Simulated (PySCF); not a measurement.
```xyz
14

B     2.2376    1.4043    0.2862
C     1.4212    0.1331    0.2000
C     1.7965   -1.1420   -0.0631
O     0.7098   -1.9473   -0.0395
Si   -0.2974   -0.6453    0.4291
O    -1.4831   -0.5602   -0.6536
C    -2.6446    0.2144   -0.5974
H     1.7562    2.3993    0.6728
H     3.3574    1.3865   -0.0568
H     2.7529   -1.6049   -0.2500
H    -0.7475   -0.8818    1.7927
H    -2.4066    1.2724   -0.7210
H    -3.1558    0.0782    0.3573
H    -3.2972   -0.1071   -1.4087
```

Geometry: GFN2-xTB.

Method: PySCF, PBE0/pcSseg-1, SCF density, gas phase, non-relativistic.

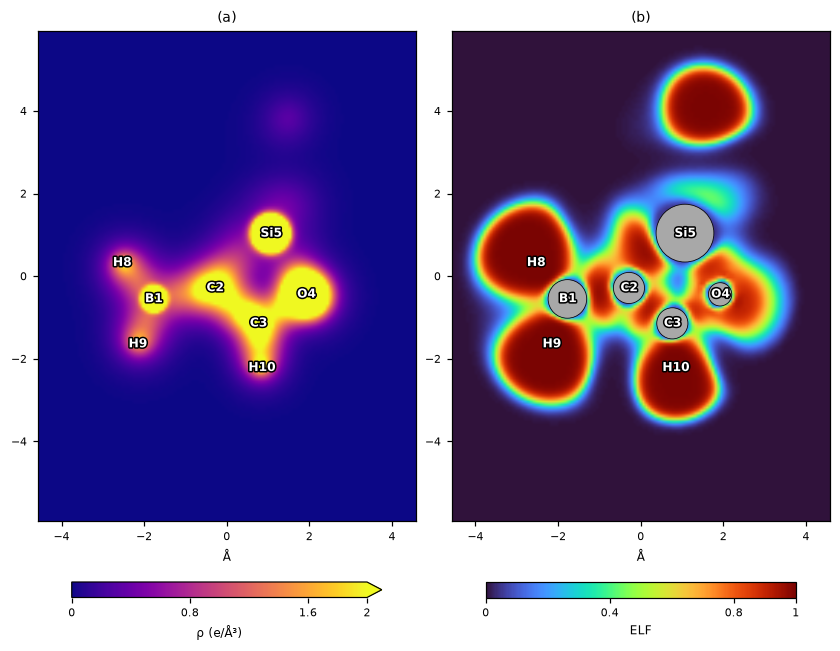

C$_{3}$H$_{7}$BO$_{2}$Si. (a) electron density; (b) ELF on the plane of atoms B1, C2 and C3. Grey discs cover the atomic cores in the ELF map.

### What do the fields say about this system?

The plane passes through B, C, O, Si and H nuclei. C–O (1.35 Å): the density is about 2.4 e/Å³ at the midpoint, with its minimum of 2.1 e/Å³ about 0.5 Å from C; the ELF peaks at about 0.90 between the atoms: a polar covalent bond. C–C (1.35 Å): ρ at the midpoint is about 2.2 e/Å³; the ELF peaks at about 0.95 between the atoms (a covalent bond). C–B (1.51 Å): ρ is about 1.5 e/Å³ halfway; the ELF peaks at about 0.95 between the atoms: a covalent bond. C–Si (1.90 Å): ρ is about 0.89 e/Å³ halfway; the ELF peaks at about 0.90 between the atoms, as expected for a shared electron pair. C–H (1.08 Å): the density is about 2.1 e/Å³ at the midpoint; the ELF climbs to about 1 towards the hydrogen, as it does in any bond to H; an ordinary covalent bond to hydrogen. The ELF also peaks beside O4, away from the bonds: lone-pair regions.

Timing: the PBE0/pcSseg-1 NMR shielding run behind this (14 atoms in its input) needed 28 s on one thread of Arm Neoverse V1, with a peak memory of 0.73 GiB. The host was shared, so the time is rough.
